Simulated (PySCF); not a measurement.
C₅H₁₁ClO₂Si₂ (SMILES CO[SiH2]/C=C(/[SiH2]Cl)C(C)=O)

```xyz
21

C     3.9320    0.1352    0.2606
O     3.0163   -0.5218   -0.5526
Si    1.4936   -1.0388   -0.2303
C     0.4208    0.4997    0.0574
C    -0.9199    0.4202    0.1076
Si   -2.0204    1.9328    0.3546
Cl   -3.1558    2.2325   -1.2923
C    -1.4457   -0.9417   -0.0499
C    -2.9325   -1.1357   -0.0668
O    -0.6821   -1.8863   -0.1646
H     4.1396   -0.4476    1.1624
H     4.8588    0.2656   -0.3007
H     3.5589    1.1182    0.5636
H     1.3218   -1.6379   -1.5412
H     1.5198   -1.7950    1.0244
H     0.8915    1.4679    0.1634
H    -1.1838    3.1161    0.5365
H    -2.9216    1.7610    1.4953
H    -3.1682   -2.1923   -0.1667
H    -3.3697   -0.7483    0.8511
H    -3.3621   -0.5871   -0.9028
```

Geometry: GFN2-xTB.

The calculation used PySCF, PBE0/pcSseg-1, SCF density, gas phase, non-relativistic.

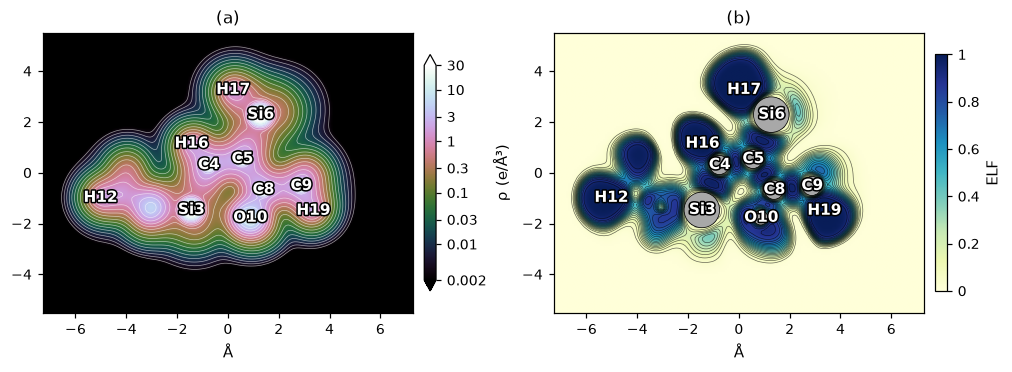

Figure 1. (a) total electron density; (b) ELF on the plane of atoms C5, C4 and H16. Grey discs cover the atomic cores in the ELF map.

What does the map show?

The section cuts through Si, C, O and H sites. C–O (1.22 Å): ρ at the midpoint is about 3.2 e/Å³; the ELF peaks at about 0.85 between the atoms: a short, multiple covalent bond. C–C (1.34 Å): the density is about 2.2 e/Å³ at the midpoint; the ELF peaks at about 0.95 between the atoms (a short, multiple covalent bond). C–Si (1.89 Å): ρ is about 0.94 e/Å³ halfway; the ELF peaks at about 0.95 between the atoms (a shared electron pair). C–H (1.08 Å): ρ at the midpoint is about 2 e/Å³; the ELF climbs to about 1 towards the hydrogen, as it does in any bond to H: an ordinary covalent bond to hydrogen. The ELF also peaks beside O10, away from the bonds: lone-pair regions.

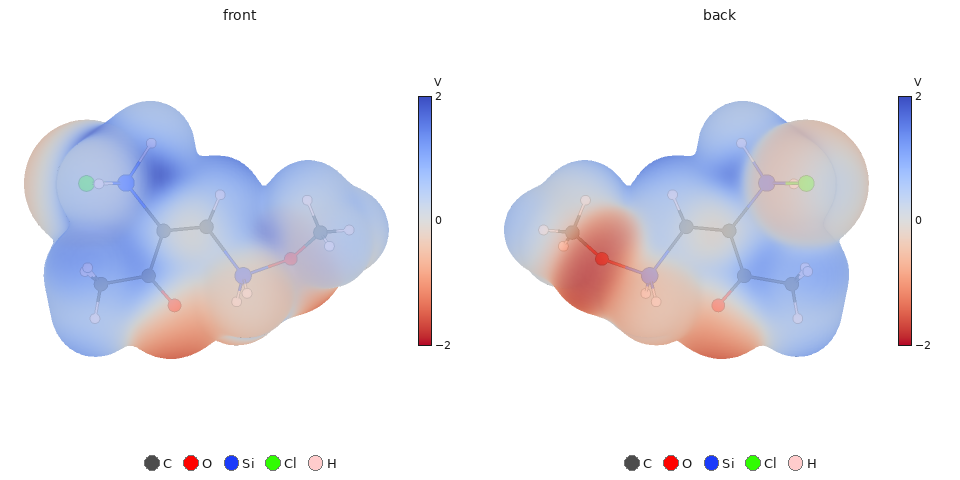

Figure 2. The molecular electrostatic potential painted on the density surface at 0.002 e/bohr³, seen from the front and from behind; the colour scale runs from red (negative) to blue (positive).

Describe the electrostatic potential map.

The most negative region (about −1.7 V, or −39 kcal/mol for a unit charge) lies over O2, the most positive (about +1.6 V, or +37 kcal/mol for a unit charge) over Si6. O2 is a likely acceptor of a hydrogen bond.

Cost: the PBE0/pcSseg-1 NMR shielding run behind this (21 atoms in its input) took 2 min of wall time on one thread of Arm Neoverse N1, with a peak memory of 1.2 GiB. The host was shared, so the time is rough.
